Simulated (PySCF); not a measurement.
C5H10, SMILES `C=C.C1CC1`.

Level of theory: PBE0/def2-TZVP (PySCF), at a geometry from GFN2-xTB.

Input script:

```python
import numpy as np
from pyscf import gto, scf, dft
from pyscf.scf import atom_ks, atom_hf
from scipy.linalg import block_diag
from pyscf.dispersion import dftd3

def solve(mol, dm0=None, hcore=None):
    mf = (dft.UKS if mol.spin else dft.RKS)(mol, xc='pbe0')
    mf.grids.level = 3
    mf = mf.density_fit(auxbasis='def2-universal-jkfit')
    mf.conv_tol, mf.max_cycle = 1e-8, 80
    if hcore is not None:
        mf.get_hcore = lambda *args: hcore
    mf.kernel(dm0)
    if not mf.converged:
        mf = mf.newton().run(mf.mo_coeff, mf.mo_occ, max_cycle=30)
    assert mf.converged, 'SCF not converged'
    return mf

mol = gto.M(atom='''
C     -2.25795    -0.63993     0.01009
C     -2.16901     0.67368     0.01631
H     -2.15850    -1.22450     0.91029
H     -2.43812    -1.19623    -0.89551
H     -2.27045     1.25649    -0.88491
H     -1.99238     1.22980     0.92277
C      1.43855    -0.53478    -0.69470
C      1.49306    -0.34378     0.78813
C      1.49773     0.84504    -0.11986
H      2.31365    -0.92063    -1.19502
H      0.50685    -0.86300    -1.12939
H      2.40588    -0.59815     1.30497
H      0.59928    -0.54331     1.35867
H      0.60617     1.45131    -0.16679
H      2.41334     1.40685    -0.22490
''', basis='def2-tzvp', charge=0, spin=0, verbose=4)
mol_a = gto.M(atom='''
C     -2.25795    -0.63993     0.01009
C     -2.16901     0.67368     0.01631
H     -2.15850    -1.22450     0.91029
H     -2.43812    -1.19623    -0.89551
H     -2.27045     1.25649    -0.88491
H     -1.99238     1.22980     0.92277
ghost-C      1.43855    -0.53478    -0.69470
ghost-C      1.49306    -0.34378     0.78813
ghost-C      1.49773     0.84504    -0.11986
ghost-H      2.31365    -0.92063    -1.19502
ghost-H      0.50685    -0.86300    -1.12939
ghost-H      2.40588    -0.59815     1.30497
ghost-H      0.59928    -0.54331     1.35867
ghost-H      0.60617     1.45131    -0.16679
ghost-H      2.41334     1.40685    -0.22490
''', basis='def2-tzvp', charge=0, spin=0, verbose=4)
mol_b = gto.M(atom='''
ghost-C     -2.25795    -0.63993     0.01009
ghost-C     -2.16901     0.67368     0.01631
ghost-H     -2.15850    -1.22450     0.91029
ghost-H     -2.43812    -1.19623    -0.89551
ghost-H     -2.27045     1.25649    -0.88491
ghost-H     -1.99238     1.22980     0.92277
C      1.43855    -0.53478    -0.69470
C      1.49306    -0.34378     0.78813
C      1.49773     0.84504    -0.11986
H      2.31365    -0.92063    -1.19502
H      0.50685    -0.86300    -1.12939
H      2.40588    -0.59815     1.30497
H      0.59928    -0.54331     1.35867
H      0.60617     1.45131    -0.16679
H      2.41334     1.40685    -0.22490
''', basis='def2-tzvp', charge=0, spin=0, verbose=4)
ab, a, b = solve(mol), solve(mol_a), solve(mol_b)
e_int = ab.e_tot - a.e_tot - b.e_tot
print('counterpoise-corrected interaction energy / kcal/mol', e_int * 627.5095)
def disp(atoms, charge):
    m = gto.M(atom=atoms, charge=charge, basis='sto-3g', spin=None, unit='Bohr', verbose=0)
    return dftd3.DFTD3Dispersion(m, xc='pbe0', version='d3bj').get_dispersion()['energy']
e_disp = disp(mol._atom, mol.charge) - disp(mol._atom[:6], mol_a.charge) - disp(mol._atom[6:], mol_b.charge)
print('D3(BJ) part / kcal/mol', e_disp * 627.5095)
# spherically averaged free atoms, for the promolecule
atm = atom_ks.get_atm_nrks(mol, xc='pbe0')
pro = block_diag(*[(atm[a[0]][2] * atm[a[0]][3]) @ atm[a[0]][2].T for a in mol._atom])
np.savez('result.npz', e_int=e_int, e_disp=e_disp, dm_a=a.make_rdm1(), dm_b=b.make_rdm1(), c=ab.mo_coeff, occ=ab.mo_occ, eps=ab.mo_energy, pro=pro, d=[f.dip_moment(verbose=0) for f in (ab, a, b)])
```

Command:

```sh
OMP_NUM_THREADS=1 python input.py
```

The run took 2.8 min on 1 thread of Intel(R) Xeon(R) Processor @ 2.50GHz (Skylake/Cascade Lake), on a shared host, peak memory 0.99 GiB.

Partitions, critical points and surface values were worked out afterwards from this run's density.

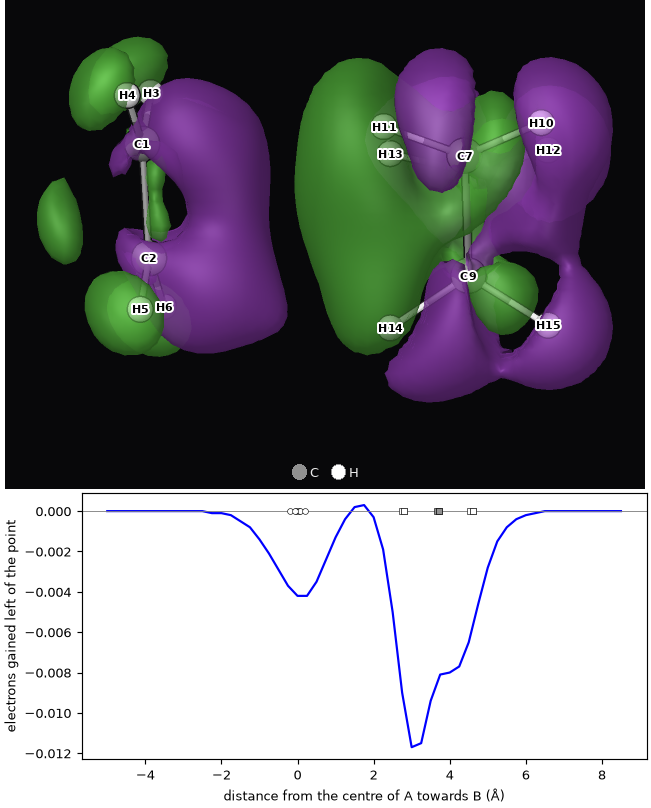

Density of the complex less the densities of the two fragments at the same geometry, ±0.0004 e/Å³ (purple: gain, green: loss). Fragment A: H4C2 (atoms 1–6); fragment B: H6C3. Below: the charge-displacement curve along the line of centres (A on the left).

Question: Which way does charge flow?

Answer: Hirshfeld charges show almost no net transfer (under 0.005 e). 0.02 e is displaced in all, which induces a dipole of 0.14 D.

Question: What is the interaction energy, and which contacts carry it?

Answer: The counterpoise-corrected interaction energy of the frozen fragments is −0.2 kcal/mol without dispersion correction and −1.7 kcal/mol with D3(BJ). The pair geometry is semi-empirical, not a minimum at this level. Contacts: C2···H14, C–H···C contact, 2.89 Å, ρ = 0.005 a.u.; C1···H11, C–H···C contact, 3.00 Å, ρ = 0.005 a.u.; C1···H13, 3.16 Å, ρ = 0.004 a.u. The pose is a local one from a semi-empirical search, not shown to be the most stable.
